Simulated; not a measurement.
# Run report: SiNH5, molecular dynamics (part 1 of 5)

SiNH5, computed with RKS BLYP-D4/def2-SVP.

It belongs to a series of runs on one base structure; here: dynamics from the highest image of the converged band.

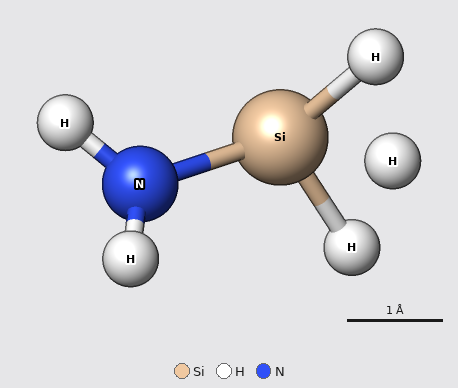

Fig. 1: The structure as given in the input (ball-and-stick view, seen at a tilt).

**Input**
```yaml
crystal:
  periodic: [false, false, false]
  atoms:
    - { symbol: Si, position_ang: [0.324591, 0.09221, -0.494211] }
    - { symbol: H, position_ang: [0.378995, -0.152045, 1.250294] }
    - { symbol: H, position_ang: [1.377818, 0.128397, 0.635192] }
    - { symbol: "N", position_ang: [-0.774143, 1.430547, -0.633636] }
    - { symbol: H, position_ang: [-1.615413, 1.570372, -0.071293] }
    - { symbol: H, position_ang: [-0.481687, 2.284915, -1.109395] }
    - { symbol: H, position_ang: [-0.386957, -1.224898, -0.408353] }
basis:
  gaussian: { orbitals: def2-SVP }
hamiltonian:
  xc: blyp
  dispersion: d4
md:
  timestep: 0.5
  n_steps: 200
  ensemble: nve
  temperature: 100.0
  initial_velocities: maxwell_boltzmann
  seed: 7974
```

Machine: 1 thread of Arm Neoverse V1, 24 GiB of memory available, shared host.

Command:
```bash
dft run input.yaml --threads 1 --pin off --max-ram 2048MiB --backend cpu --events-out ev --progress --plain --runs-dir out
```

**The program's output**
```
Engine: dft, aarch64-unknown-linux-gnu
Functional definition: BLYP
  parameter beta = 0.0042
  parameter a = 0.04918
  parameter b = 0.132
  parameter c = 0.2533
  parameter d = 0.349
  exchange = b88_x(beta = beta)
  correlation = lyp_c(a = a, b = b, c = c, d = d)
658 factors; their error is unknown
mean field evaluation 1: about -9434.3412 eV, gradient 6.2e1 eV
mean field evaluation 2: about -9381.1280 eV, gradient 1.3e2 eV
mean field evaluation 4: about -9440.5266 eV, gradient 1.8e1 eV
mean field evaluation 8: about -9442.2932 eV, gradient 2.3e-1 eV
mean field evaluation 16: about -9442.2480 eV, gradient 2.2e-4 eV
mean field -9442.24796440 eV, -346.9962125062 hartree, gradient 2.7e-5 eV, S^2 0.000000; 0 other end points of the search recorded, 0 dependent functions left out
the calculation of the forces begins
reference -9442.24826421 eV, -346.9962235240 hartree; 13, 13 occupied and 44, 44 virtual orbitals, 658 factors
md step     0: t =     0.00 fs  T =   100.0 K  F+E_penalty+E_count = -9442.45916374 eV  E_kin = 0.064630 eV  conserved = -9442.39453374 eV  (26 SCF iters)
these checks for a lower state are left out or cut short: starts, cluster_reference, orbital_swaps, neighbouring_geometries, increment
658 factors; their error is unknown
mean field -9442.24900979 eV, -346.9962509235 hartree, gradient 8.5e-6 eV, S^2 0.000000; 0 other end points of the search recorded, 0 dependent functions left out
the calculation of the forces begins
reference -9442.24930939 eV, -346.9962619338 hartree; 13, 13 occupied and 44, 44 virtual orbitals, 658 factors
md step     1: t =     0.50 fs  T =    99.5 K  F+E_penalty+E_count = -9442.45884749 eV  E_kin = 0.064321 eV  conserved = -9442.39452651 eV  (30 SCF iters)
[... from here on the SCF iterations and repeated set-up lines of each step are left out, up to the last step ...]
md step     2: t =     1.00 fs  T =    98.2 K  F+E_penalty+E_count = -9442.45796165 eV  E_kin = 0.063454 eV  conserved = -9442.39450741 eV  (30 SCF iters)
md step     3: t =     1.50 fs  T =    96.4 K  F+E_penalty+E_count = -9442.45680452 eV  E_kin = 0.062324 eV  conserved = -9442.39448098 eV  (30 SCF iters)
md step     4: t =     2.00 fs  T =    94.9 K  F+E_penalty+E_count = -9442.45579099 eV  E_kin = 0.061338 eV  conserved = -9442.39445283 eV  (30 SCF iters)
md step     5: t =     2.50 fs  T =    94.3 K  F+E_penalty+E_count = -9442.45536603 eV  E_kin = 0.060938 eV  conserved = -9442.39442763 eV  (30 SCF iters)
md step     6: t =     3.00 fs  T =    95.2 K  F+E_penalty+E_count = -9442.45593190 eV  E_kin = 0.061524 eV  conserved = -9442.39440756 eV  (30 SCF iters)
md step     7: t =     3.50 fs  T =    98.1 K  F+E_penalty+E_count = -9442.45781377 eV  E_kin = 0.063422 eV  conserved = -9442.39439194 eV  (30 SCF iters)
md step     8: t =     4.00 fs  T =   103.5 K  F+E_penalty+E_count = -9442.46126955 eV  E_kin = 0.066891 eV  conserved = -9442.39437811 eV  (29 SCF iters)
md step     9: t =     4.50 fs  T =   111.7 K  F+E_penalty+E_count = -9442.46653129 eV  E_kin = 0.072168 eV  conserved = -9442.39436325 eV  (29 SCF iters)
md step    10: t =     5.00 fs  T =   123.0 K  F+E_penalty+E_count = -9442.47385263 eV  E_kin = 0.079508 eV  conserved = -9442.39434441 eV  (29 SCF iters)
md step    11: t =     5.50 fs  T =   138.1 K  F+E_penalty+E_count = -9442.48354708 eV  E_kin = 0.089226 eV  conserved = -9442.39432119 eV  (29 SCF iters)
md step    12: t =     6.00 fs  T =   157.4 K  F+E_penalty+E_count = -9442.49600037 eV  E_kin = 0.101706 eV  conserved = -9442.39429397 eV  (28 SCF iters)
md step    13: t =     6.50 fs  T =   181.7 K  F+E_penalty+E_count = -9442.51166600 eV  E_kin = 0.117402 eV  conserved = -9442.39426373 eV  (29 SCF iters)
md step    14: t =     7.00 fs  T =   211.7 K  F+E_penalty+E_count = -9442.53105294 eV  E_kin = 0.136822 eV  conserved = -9442.39423111 eV  (29 SCF iters)
md step    15: t =     7.50 fs  T =   248.4 K  F+E_penalty+E_count = -9442.55471958 eV  E_kin = 0.160524 eV  conserved = -9442.39419595 eV  (28 SCF iters, 3 dispersion substeps)
md step    16: t =     8.00 fs  T =   292.6 K  F+E_penalty+E_count = -9442.58327960 eV  E_kin = 0.189122 eV  conserved = -9442.39415734 eV  (28 SCF iters, 3 dispersion substeps)
md step    17: t =     8.50 fs  T =   345.5 K  F+E_penalty+E_count = -9442.61742340 eV  E_kin = 0.223309 eV  conserved = -9442.39411435 eV  (27 SCF iters, 3 dispersion substeps)
md step    18: t =     9.00 fs  T =   408.3 K  F+E_penalty+E_count = -9442.65794018 eV  E_kin = 0.263873 eV  conserved = -9442.39406746 eV  (29 SCF iters, 3 dispersion substeps)
md step    19: t =     9.50 fs  T =   482.3 K  F+E_penalty+E_count = -9442.70572233 eV  E_kin = 0.311705 eV  conserved = -9442.39401779 eV  (29 SCF iters, 3 dispersion substeps)
md step    20: t =    10.00 fs  T =   569.0 K  F+E_penalty+E_count = -9442.76173963 eV  E_kin = 0.367769 eV  conserved = -9442.39397100 eV  (29 SCF iters, 3 dispersion substeps)
md step    21: t =    10.50 fs  T =   670.0 K  F+E_penalty+E_count = -9442.82696152 eV  E_kin = 0.433027 eV  conserved = -9442.39393500 eV  (28 SCF iters, 3 dispersion substeps)
md step    22: t =    11.00 fs  T =   786.5 K  F+E_penalty+E_count = -9442.90223840 eV  E_kin = 0.508320 eV  conserved = -9442.39391885 eV  (29 SCF iters, 3 dispersion substeps)
md step    23: t =    11.50 fs  T =   919.4 K  F+E_penalty+E_count = -9442.98816088 eV  E_kin = 0.594230 eV  conserved = -9442.39393119 eV  (29 SCF iters, 3 dispersion substeps)
md step    24: t =    12.00 fs  T =  1069.1 K  F+E_penalty+E_count = -9443.08492725 eV  E_kin = 0.690949 eV  conserved = -9442.39397827 eV  (28 SCF iters, 3 dispersion substeps)
md step    25: t =    12.50 fs  T =  1235.0 K  F+E_penalty+E_count = -9443.19224821 eV  E_kin = 0.798185 eV  conserved = -9442.39406310 eV  (29 SCF iters, 3 dispersion substeps)
md step    26: t =    13.00 fs  T =  1415.9 K  F+E_penalty+E_count = -9443.30930122 eV  E_kin = 0.915115 eV  conserved = -9442.39418616 eV  (28 SCF iters, 3 dispersion substeps)
md step    27: t =    13.50 fs  T =  1609.7 K  F+E_penalty+E_count = -9443.43472447 eV  E_kin = 1.040377 eV  conserved = -9442.39434709 eV  (28 SCF iters, 3 dispersion substeps)
md step    28: t =    14.00 fs  T =  1813.5 K  F+E_penalty+E_count = -9443.56662655 eV  E_kin = 1.172081 eV  conserved = -9442.39454537 eV  (28 SCF iters, 3 dispersion substeps)
md step    29: t =    14.50 fs  T =  2023.5 K  F+E_penalty+E_count = -9443.70259789 eV  E_kin = 1.307818 eV  conserved = -9442.39478009 eV  (27 SCF iters, 3 dispersion substeps)
md step    30: t =    15.00 fs  T =  2235.3 K  F+E_penalty+E_count = -9443.83972790 eV  E_kin = 1.444680 eV  conserved = -9442.39504788 eV  (27 SCF iters, 3 dispersion substeps)
md step    31: t =    15.50 fs  T =  2443.6 K  F+E_penalty+E_count = -9443.97464814 eV  E_kin = 1.579306 eV  conserved = -9442.39534216 eV  (27 SCF iters, 3 dispersion substeps)
md step    32: t =    16.00 fs  T =  2642.7 K  F+E_penalty+E_count = -9444.10362385 eV  E_kin = 1.707973 eV  conserved = -9442.39565068 eV  (27 SCF iters, 3 dispersion substeps)
md step    33: t =    16.50 fs  T =  2826.5 K  F+E_penalty+E_count = -9444.22272158 eV  E_kin = 1.826765 eV  conserved = -9442.39595610 eV  (26 SCF iters, 3 dispersion substeps)
md step    34: t =    17.00 fs  T =  2989.0 K  F+E_penalty+E_count = -9444.32804812 eV  E_kin = 1.931809 eV  conserved = -9442.39623907 eV  (25 SCF iters, 3 dispersion substeps)
md step    35: t =    17.50 fs  T =  3124.8 K  F+E_penalty+E_count = -9444.41603083 eV  E_kin = 2.019552 eV  conserved = -9442.39647869 eV  (25 SCF iters, 3 dispersion substeps)
md step    36: t =    18.00 fs  T =  3229.2 K  F+E_penalty+E_count = -9444.48371221 eV  E_kin = 2.087053 eV  conserved = -9442.39665954 eV  (26 SCF iters, 3 dispersion substeps)
md step    37: t =    18.50 fs  T =  3299.1 K  F+E_penalty+E_count = -9444.52898300 eV  E_kin = 2.132211 eV  conserved = -9442.39677216 eV  (25 SCF iters, 3 dispersion substeps)
md step    38: t =    19.00 fs  T =  3332.7 K  F+E_penalty+E_count = -9444.55071727 eV  E_kin = 2.153902 eV  conserved = -9442.39681512 eV  (25 SCF iters, 3 dispersion substeps)
md step    39: t =    19.50 fs  T =  3329.7 K  F+E_penalty+E_count = -9444.54878844 eV  E_kin = 2.151992 eV  conserved = -9442.39679599 eV  (25 SCF iters, 3 dispersion substeps)
md step    40: t =    20.00 fs  T =  3291.4 K  F+E_penalty+E_count = -9444.52395716 eV  E_kin = 2.127230 eV  conserved = -9442.39672709 eV  (25 SCF iters, 3 dispersion substeps)
md step    41: t =    20.50 fs  T =  3220.0 K  F+E_penalty+E_count = -9444.47767918 eV  E_kin = 2.081057 eV  conserved = -9442.39662263 eV  (25 SCF iters, 3 dispersion substeps)
md step    42: t =    21.00 fs  T =  3118.4 K  F+E_penalty+E_count = -9444.41188593 eV  E_kin = 2.015390 eV  conserved = -9442.39649551 eV  (26 SCF iters, 3 dispersion substeps)
md step    43: t =    21.50 fs  T =  2990.0 K  F+E_penalty+E_count = -9444.32878788 eV  E_kin = 1.932434 eV  conserved = -9442.39635380 eV  (26 SCF iters, 3 dispersion substeps)
md step    44: t =    22.00 fs  T =  2838.5 K  F+E_penalty+E_count = -9444.23075090 eV  E_kin = 1.834550 eV  conserved = -9442.39620054 eV  (27 SCF iters, 3 dispersion substeps)
md step    45: t =    22.50 fs  T =  2667.8 K  F+E_penalty+E_count = -9444.12025499 eV  E_kin = 1.724220 eV  conserved = -9442.39603529 eV  (26 SCF iters, 3 dispersion substeps)
md step    46: t =    23.00 fs  T =  2481.9 K  F+E_penalty+E_count = -9443.99991463 eV  E_kin = 1.604058 eV  conserved = -9442.39585615 eV  (27 SCF iters, 3 dispersion substeps)
md step    47: t =    23.50 fs  T =  2285.1 K  F+E_penalty+E_count = -9443.87252361 eV  E_kin = 1.476860 eV  conserved = -9442.39566319 eV  (28 SCF iters, 3 dispersion substeps)
md step    48: t =    24.00 fs  T =  2082.0 K  F+E_penalty+E_count = -9443.74107446 eV  E_kin = 1.345615 eV  conserved = -9442.39545946 eV  (28 SCF iters, 3 dispersion substeps)
md step    49: t =    24.50 fs  T =  1877.6 K  F+E_penalty+E_count = -9443.60873052 eV  E_kin = 1.213482 eV  conserved = -9442.39524896 eV  (28 SCF iters, 3 dispersion substeps)
md step    50: t =    25.00 fs  T =  1676.8 K  F+E_penalty+E_count = -9443.47875927 eV  E_kin = 1.083721 eV  conserved = -9442.39503816 eV  (28 SCF iters, 3 dispersion substeps)
md step    51: t =    25.50 fs  T =  1484.8 K  F+E_penalty+E_count = -9443.35443641 eV  E_kin = 0.959603 eV  conserved = -9442.39483359 eV  (28 SCF iters, 3 dispersion substeps)
md step    52: t =    26.00 fs  T =  1306.4 K  F+E_penalty+E_count = -9443.23895182 eV  E_kin = 0.844311 eV  conserved = -9442.39464070 eV  (29 SCF iters, 3 dispersion substeps)
md step    53: t =    26.50 fs  T =  1146.3 K  F+E_penalty+E_count = -9443.13533509 eV  E_kin = 0.740871 eV  conserved = -9442.39446371 eV  (28 SCF iters, 3 dispersion substeps)
md step    54: t =    27.00 fs  T =  1009.0 K  F+E_penalty+E_count = -9443.04639756 eV  E_kin = 0.652091 eV  conserved = -9442.39430646 eV  (28 SCF iters, 3 dispersion substeps)
md step    55: t =    27.50 fs  T =   898.2 K  F+E_penalty+E_count = -9442.97467096 eV  E_kin = 0.580497 eV  conserved = -9442.39417440 eV  (28 SCF iters, 3 dispersion substeps)
md step    56: t =    28.00 fs  T =   817.3 K  F+E_penalty+E_count = -9442.92231950 eV  E_kin = 0.528247 eV  conserved = -9442.39407221 eV  (26 SCF iters, 3 dispersion substeps)
md step    57: t =    28.50 fs  T =   769.0 K  F+E_penalty+E_count = -9442.89103932 eV  E_kin = 0.497035 eV  conserved = -9442.39400457 eV  (28 SCF iters, 3 dispersion substeps)
md step    58: t =    29.00 fs  T =   755.1 K  F+E_penalty+E_count = -9442.88197255 eV  E_kin = 0.487999 eV  conserved = -9442.39397372 eV  (28 SCF iters, 3 dispersion substeps)
md step    59: t =    29.50 fs  T =   776.3 K  F+E_penalty+E_count = -9442.89567576 eV  E_kin = 0.501698 eV  conserved = -9442.39397796 eV  (29 SCF iters, 3 dispersion substeps)
md step    60: t =    30.00 fs  T =   832.7 K  F+E_penalty+E_count = -9442.93215590 eV  E_kin = 0.538144 eV  conserved = -9442.39401230 eV  (29 SCF iters, 3 dispersion substeps)
md step    61: t =    30.50 fs  T =   923.6 K  F+E_penalty+E_count = -9442.99095933 eV  E_kin = 0.596891 eV  conserved = -9442.39406858 eV  (28 SCF iters, 3 dispersion substeps)
md step    62: t =    31.00 fs  T =  1047.7 K  F+E_penalty+E_count = -9443.07128618 eV  E_kin = 0.677147 eV  conserved = -9442.39413912 eV  (27 SCF iters, 3 dispersion substeps)
md step    63: t =    31.50 fs  T =  1203.5 K  F+E_penalty+E_count = -9443.17207454 eV  E_kin = 0.777850 eV  conserved = -9442.39422467 eV  (27 SCF iters, 3 dispersion substeps)
md step    64: t =    32.00 fs  T =  1388.9 K  F+E_penalty+E_count = -9443.29196609 eV  E_kin = 0.897628 eV  conserved = -9442.39433769 eV  (27 SCF iters, 3 dispersion substeps)
md step    65: t =    32.50 fs  T =  1600.8 K  F+E_penalty+E_count = -9443.42908795 eV  E_kin = 1.034582 eV  conserved = -9442.39450562 eV  (27 SCF iters, 3 dispersion substeps)
md step    66: t =    33.00 fs  T =  1834.9 K  F+E_penalty+E_count = -9443.58063657 eV  E_kin = 1.185874 eV  conserved = -9442.39476254 eV  (26 SCF iters, 3 dispersion substeps)
md step    67: t =    33.50 fs  T =  2084.5 K  F+E_penalty+E_count = -9443.74237870 eV  E_kin = 1.347242 eV  conserved = -9442.39513695 eV  (27 SCF iters, 3 dispersion substeps)
md step    68: t =    34.00 fs  T =  2340.5 K  F+E_penalty+E_count = -9443.90827210 eV  E_kin = 1.512637 eV  conserved = -9442.39563471 eV  (25 SCF iters, 3 dispersion substeps)
md step    69: t =    34.50 fs  T =  2590.5 K  F+E_penalty+E_count = -9444.07045203 eV  E_kin = 1.674227 eV  conserved = -9442.39622469 eV  (25 SCF iters, 3 dispersion substeps)
md step    70: t =    35.00 fs  T =  2820.6 K  F+E_penalty+E_count = -9444.21976271 eV  E_kin = 1.822924 eV  conserved = -9442.39683895 eV  (26 SCF iters, 3 dispersion substeps)
md step    71: t =    35.50 fs  T =  3016.3 K  F+E_penalty+E_count = -9444.34680626 eV  E_kin = 1.949417 eV  conserved = -9442.39738887 eV  (25 SCF iters, 3 dispersion substeps)
md step    72: t =    36.00 fs  T =  3164.9 K  F+E_penalty+E_count = -9444.44326029 eV  E_kin = 2.045467 eV  conserved = -9442.39779318 eV  (25 SCF iters, 3 dispersion substeps)
md step    73: t =    36.50 fs  T =  3257.1 K  F+E_penalty+E_count = -9444.50307576 eV  E_kin = 2.105076 eV  conserved = -9442.39799983 eV  (25 SCF iters, 3 dispersion substeps)
md step    74: t =    37.00 fs  T =  3288.3 K  F+E_penalty+E_count = -9444.52323098 eV  E_kin = 2.125232 eV  conserved = -9442.39799873 eV  (25 SCF iters, 3 dispersion substeps)
md step    75: t =    37.50 fs  T =  3258.7 K  F+E_penalty+E_count = -9444.50390221 eV  E_kin = 2.106089 eV  conserved = -9442.39781348 eV  (25 SCF iters, 3 dispersion substeps)
md step    76: t =    38.00 fs  T =  3172.9 K  F+E_penalty+E_count = -9444.44812222 eV  E_kin = 2.050632 eV  conserved = -9442.39749024 eV  (25 SCF iters, 3 dispersion substeps)
md step    77: t =    38.50 fs  T =  3038.8 K  F+E_penalty+E_count = -9444.36107843 eV  E_kin = 1.963993 eV  conserved = -9442.39708589 eV  (25 SCF iters, 3 dispersion substeps)
md step    78: t =    39.00 fs  T =  2866.4 K  F+E_penalty+E_count = -9444.24918482 eV  E_kin = 1.852532 eV  conserved = -9442.39665252 eV  (25 SCF iters, 3 dispersion substeps)
md step    79: t =    39.50 fs  T =  2665.7 K  F+E_penalty+E_count = -9444.11909080 eV  E_kin = 1.722864 eV  conserved = -9442.39622673 eV  (27 SCF iters, 3 dispersion substeps)
md step    80: t =    40.00 fs  T =  2446.5 K  F+E_penalty+E_count = -9443.97700137 eV  E_kin = 1.581178 eV  conserved = -9442.39582304 eV  (28 SCF iters, 3 dispersion substeps)
md step    81: t =    40.50 fs  T =  2217.6 K  F+E_penalty+E_count = -9443.82866064 eV  E_kin = 1.433211 eV  conserved = -9442.39544963 eV  (28 SCF iters, 3 dispersion substeps)
md step    82: t =    41.00 fs  T =  1987.4 K  F+E_penalty+E_count = -9443.67955442 eV  E_kin = 1.284436 eV  conserved = -9442.39511848 eV  (28 SCF iters, 3 dispersion substeps)
md step    83: t =    41.50 fs  T =  1763.8 K  F+E_penalty+E_count = -9443.53475061 eV  E_kin = 1.139912 eV  conserved = -9442.39483842 eV  (28 SCF iters, 3 dispersion substeps)
md step    84: t =    42.00 fs  T =  1553.4 K  F+E_penalty+E_count = -9443.39859153 eV  E_kin = 1.003980 eV  conserved = -9442.39461139 eV  (28 SCF iters, 3 dispersion substeps)
md step    85: t =    42.50 fs  T =  1361.8 K  F+E_penalty+E_count = -9443.27456284 eV  E_kin = 0.880126 eV  conserved = -9442.39443683 eV  (28 SCF iters, 3 dispersion substeps)
md step    86: t =    43.00 fs  T =  1192.9 K  F+E_penalty+E_count = -9443.16529288 eV  E_kin = 0.770978 eV  conserved = -9442.39431447 eV  (28 SCF iters, 3 dispersion substeps)
md step    87: t =    43.50 fs  T =  1049.5 K  F+E_penalty+E_count = -9443.07256251 eV  E_kin = 0.678317 eV  conserved = -9442.39424521 eV  (30 SCF iters, 3 dispersion substeps)
md step    88: t =    44.00 fs  T =   933.1 K  F+E_penalty+E_count = -9442.99729700 eV  E_kin = 0.603068 eV  conserved = -9442.39422896 eV  (30 SCF iters, 3 dispersion substeps)
md step    89: t =    44.50 fs  T =   843.8 K  F+E_penalty+E_count = -9442.93958457 eV  E_kin = 0.545323 eV  conserved = -9442.39426206 eV  (30 SCF iters, 3 dispersion substeps)
md step    90: t =    45.00 fs  T =   780.5 K  F+E_penalty+E_count = -9442.89879406 eV  E_kin = 0.504459 eV  conserved = -9442.39433517 eV  (30 SCF iters, 3 dispersion substeps)
md step    91: t =    45.50 fs  T =   741.8 K  F+E_penalty+E_count = -9442.87386487 eV  E_kin = 0.479432 eV  conserved = -9442.39443320 eV  (29 SCF iters, 3 dispersion substeps)
md step    92: t =    46.00 fs  T =   725.9 K  F+E_penalty+E_count = -9442.86370164 eV  E_kin = 0.469159 eV  conserved = -9442.39454229 eV  (27 SCF iters, 3 dispersion substeps)
md step    93: t =    46.50 fs  T =   731.3 K  F+E_penalty+E_count = -9442.86731603 eV  E_kin = 0.472661 eV  conserved = -9442.39465533 eV  (29 SCF iters, 3 dispersion substeps)
md step    94: t =    47.00 fs  T =   756.4 K  F+E_penalty+E_count = -9442.88359095 eV  E_kin = 0.488831 eV  conserved = -9442.39475986 eV  (28 SCF iters, 3 dispersion substeps)
md step    95: t =    47.50 fs  T =   799.1 K  F+E_penalty+E_count = -9442.91127008 eV  E_kin = 0.516432 eV  conserved = -9442.39483772 eV  (27 SCF iters, 3 dispersion substeps)
md step    96: t =    48.00 fs  T =   858.0 K  F+E_penalty+E_count = -9442.94941952 eV  E_kin = 0.554546 eV  conserved = -9442.39487344 eV  (27 SCF iters, 3 dispersion substeps)
md step    97: t =    48.50 fs  T =   933.0 K  F+E_penalty+E_count = -9442.99787064 eV  E_kin = 0.602996 eV  conserved = -9442.39487417 eV  (28 SCF iters, 3 dispersion substeps)
md step    98: t =    49.00 fs  T =  1024.8 K  F+E_penalty+E_count = -9443.05721126 eV  E_kin = 0.662343 eV  conserved = -9442.39486874 eV  (26 SCF iters, 3 dispersion substeps)
md step    99: t =    49.50 fs  T =  1134.8 K  F+E_penalty+E_count = -9443.12834901 eV  E_kin = 0.733453 eV  conserved = -9442.39489569 eV  (27 SCF iters, 3 dispersion substeps)
md step   100: t =    50.00 fs  T =  1264.0 K  F+E_penalty+E_count = -9443.21191168 eV  E_kin = 0.816940 eV  conserved = -9442.39497189 eV  (26 SCF iters, 3 dispersion substeps)
md step   101: t =    50.50 fs  T =  1412.5 K  F+E_penalty+E_count = -9443.30794167 eV  E_kin = 0.912873 eV  conserved = -9442.39506876 eV  (27 SCF iters, 3 dispersion substeps)
md step   102: t =    51.00 fs  T =  1579.9 K  F+E_penalty+E_count = -9443.41623060 eV  E_kin = 1.021111 eV  conserved = -9442.39511958 eV  (27 SCF iters, 3 dispersion substeps)
md step   103: t =    51.50 fs  T =  1767.0 K  F+E_penalty+E_count = -9443.53711031 eV  E_kin = 1.142021 eV  conserved = -9442.39508970 eV  (27 SCF iters, 3 dispersion substeps)
md step   104: t =    52.00 fs  T =  1975.4 K  F+E_penalty+E_count = -9443.67174080 eV  E_kin = 1.276684 eV  conserved = -9442.39505696 eV  (25 SCF iters, 3 dispersion substeps)
md step   105: t =    52.50 fs  T =  2205.8 K  F+E_penalty+E_count = -9443.82081733 eV  E_kin = 1.425598 eV  conserved = -9442.39521962 eV  (26 SCF iters, 3 dispersion substeps)
md step   106: t =    53.00 fs  T =  2453.9 K  F+E_penalty+E_count = -9443.98172115 eV  E_kin = 1.585952 eV  conserved = -9442.39576899 eV  (25 SCF iters, 3 dispersion substeps)
md step   107: t =    53.50 fs  T =  2706.5 K  F+E_penalty+E_count = -9444.14594389 eV  E_kin = 1.749235 eV  conserved = -9442.39670918 eV  (25 SCF iters, 3 dispersion substeps)
```

Timing: the BLYP-D4/def2-SVP dynamics run behind this (7 atoms in its input) took 3.7 min of wall time on one thread of Arm Neoverse V1. The machine was shared, and the program was a development build.
